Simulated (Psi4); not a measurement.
# MP3/def2-TZVPPD run of KOH (SMILES [OH][K])

Aim: the vertical electron affinity of KOH at MP3/def2-TZVPPD, from 2 runs. 

Program for the calculation: Psi4 1.11.

### Step 1. Starting point

KOH has 3 atoms, charge 0, and is taken as a singlet. SMILES: `[OH][K]`. The coordinates come from a PBE0-D4/def2-TZVP relaxation.

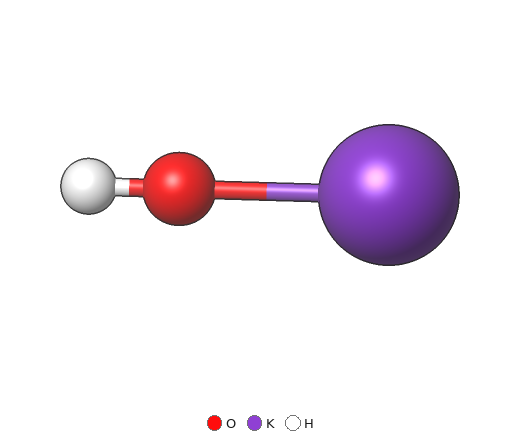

The structure, seen from a chosen angle (oxygen red, potassium purple, hydrogen white).

### Step 2. The energy at MP3/def2-TZVPPD

Contents of job.in:

```
memory 1600 MB

molecule {
  0 1
  O     -0.368800     0.046800    -0.196900
  K      1.559600    -0.315600     0.819400
  H     -1.201800     0.204000    -0.635700
  units angstrom
  symmetry c1
}

set globals {
  basis           def2-TZVPPD
  puream          true
  e_convergence   1e-09
  d_convergence   1e-08
  scf_type        pk
  num_frozen_docc 6
  mp_type         conv
}

energy('mp3')
```

Launch:

```console
$ psi4 -i job.in -o job.out -n 1
```

job.out:

```text
[...]
  Running in c1 symmetry.
[...]
  Nuclear repulsion =   44.012772891835006
[...]
  Multiplicity = 1
[...]
  Nalpha       = 14
  Nbeta        = 14
[...]
    Number of basis functions: 93
[...]
   @RHF iter   1:  -674.44491852359397   -6.69253e-01   7.47853e-03 DIIS/ADIIS
[...]
   @RHF iter  11:  -674.64136470681262   -1.47793e-12   2.96073e-09 DIIS
[...]
    Orbital Energies [Eh]
    ---------------------
    Doubly Occupied:
       1A   -133.490259     2A    -20.380319     3A    -14.445790
       4A    -11.475759     5A    -11.475759     6A    -11.475384
       7A     -1.706356     8A     -1.124005     9A     -0.916966
      10A     -0.916966    11A     -0.907176    12A     -0.473925
      13A     -0.325195    14A     -0.325195
[...]
  @RHF Final Energy:  -674.64136470681262
   => Energetics <=
    Nuclear Repulsion Energy =             44.0127728918350059
    One-Electron Energy =               -1018.4301690247477836
    Two-Electron Energy =                 299.7760314261001895
    Total Energy =                       -674.6413647068126238
[...]
 Multipole Moments:
 ------------------------------------------------------------------------------------
     Multipole            Electronic (a.u.)      Nuclear  (a.u.)        Total (a.u.)
 ------------------------------------------------------------------------------------
 L = 1.  Multiply by 2.5417464519 to convert [e a0] to [Debye]
 Dipole X            :          5.8432297           -2.9121378            2.9310919
 Dipole Y            :         -1.0075509            0.5026513           -0.5048996
 Dipole Z            :          0.0000000           -0.0000000            0.0000000
 Magnitude           :                                                    2.9742602
[...]
	SCS-MP2 Total Energy (a.u.)        :  -675.06114059179833
	SOS-MP2 Total Energy (a.u.)        :  -675.05437649512896
[...]
	SOS-PI-MP2 Total Energy (a.u.)     :  -675.08614663269168
[...]
	MP2 Total Energy (a.u.)            :  -675.07466878513685
[...]
	SCS-MP3 Total Energy (a.u.)        :  -675.06249639494433
[...]
	MP3 Total Energy (a.u.)            :  -675.08009199772073
[...]
```

It took 8.4 s on 1 thread of Intel Xeon Platinum 8375C at 2.90GHz (Ice Lake), shared host; peak memory 0.77 GiB.

### Step 3. The doublet anion

Contents of hko.in:

```
memory 1600 mb

molecule system {
  -1 2
  O     -0.368800     0.046800    -0.196900
  K      1.559600    -0.315600     0.819400
  H     -1.201800     0.204000    -0.635700
  units angstrom
  symmetry c1
  no_reorient
  no_com
}

set reference uhf
set puream true
set e_convergence 1e-09
set d_convergence 1e-08
set scf_type pk
set num_frozen_docc 6
set maxiter 200
set mp_type conv

energy_value, wavefunction = energy('mp3/def2-TZVPPD', return_wfn=True)
```

Launch:

```console
$ psi4 -i hko.in -o hko.out -n 1
```

hko.out:

```text
[...]
  Running in c1 symmetry.
[...]
  Nuclear repulsion =   44.012772891835013
[...]
  Multiplicity = 2
[...]
  Nalpha       = 15
  Nbeta        = 14
[...]
    Number of basis functions: 93
[...]
   @UHF iter   1:  -674.38820553918299   -6.13163e-01   7.75885e-03 ADIIS/DIIS
[...]
   @UHF iter  15:  -674.64426856104990   -3.63798e-12   3.63770e-09 DIIS
[...]
   @S^2 Observed:                7.500408380E-01
[...]
    Orbital Energies [Eh]
    ---------------------
    Alpha Occupied:
       1A   -133.340312     2A    -20.275701     3A    -14.296812
       4A    -11.326516     5A    -11.326516     6A    -11.326259
       7A     -1.559826     8A     -1.018291     9A     -0.769834
      10A     -0.769834    11A     -0.763001    12A     -0.366033
      13A     -0.219748    14A     -0.219748    15A     -0.004108
    Alpha Virtual:
      16A      0.113739    17A      0.113739    18A      0.119751
      19A      0.198050    20A      0.232675    21A      0.236448
      22A      0.236448    23A      0.237420    24A      0.269104
      25A      0.269104    26A      0.290017    27A      0.290017
[...]
  @UHF Final Energy:  -674.64426856104990
   => Energetics <=
    Nuclear Repulsion Energy =             44.0127728918350130
    One-Electron Energy =               -1022.1575807774481746
    Two-Electron Energy =                 303.5005393245633059
    Total Energy =                       -674.6442685610498984
  UHF NO Occupations:
  HONO-2 :   13  A 1.9999940
  HONO-1 :   14  A 1.9999940
[...]
 Multipole Moments:
 ------------------------------------------------------------------------------------
     Multipole            Electronic (a.u.)      Nuclear  (a.u.)        Total (a.u.)
 ------------------------------------------------------------------------------------
 L = 1.  Multiply by 2.5417464519 to convert [e a0] to [Debye]
 Dipole X            :        -51.9907271           48.1505996           -3.8401275
 Dipole Y            :         11.0029960          -10.2385361            0.7644598
 Dipole Z            :        -27.2613339           25.2423947           -2.0189392
 Magnitude           :                                                    4.4053483
[...]
	SCS-MP2 Total Energy (a.u.)        :  -675.06688967226398
	SOS-MP2 Total Energy (a.u.)        :  -675.05978557931905
[...]
	SOS-PI-MP2 Total Energy (a.u.)     :  -675.09174842687821
[...]
	MP2 Total Energy (a.u.)            :  -675.08109785815384
[...]
	SCS-MP3 Total Energy (a.u.)        :  -675.06817666981783
[...]
	MP3 Total Energy (a.u.)            :  -675.08624584836923
[...]
```

Wall time 16 s (1 thread of Intel Xeon Platinum 8375C at 2.90GHz (Ice Lake), shared host); peak memory 0.82 GiB.

### Step 4. Outcome

Level: MP3/def2-TZVPPD, 6 core orbitals frozen.

| quantity | value |
| --- | --- |
| singlet KOH: total energy | -675.08009 Eh |
| singlet KOH: HOMO energy (Hartree–Fock orbitals) | -8.85 eV |
| singlet KOH: LUMO energy (Hartree–Fock orbitals) | -0.05 eV |
| singlet KOH: HOMO–LUMO gap (Hartree–Fock orbitals) | 8.80 eV |
| singlet KOH: correlation energy (6 core orbitals frozen) | -438.7 mEh |
| doublet anion: total energy | -675.08625 Eh |
| doublet anion: HOMO energy (Hartree–Fock orbitals) (highest over α and β) | -0.11 eV |
| doublet anion: LUMO energy (Hartree–Fock orbitals) (lowest over α and β) | 3.10 eV |
| doublet anion: correlation energy (6 core orbitals frozen) | -442.0 mEh |
| doublet anion: ⟨S²⟩ of the reference determinant | 0.750 |
| vertical electron affinity (to the doublet anion) | 0.167 eV |

In words: At fixed nuclei the extra electron is bound by 0.17 eV (16.2 kJ/mol).
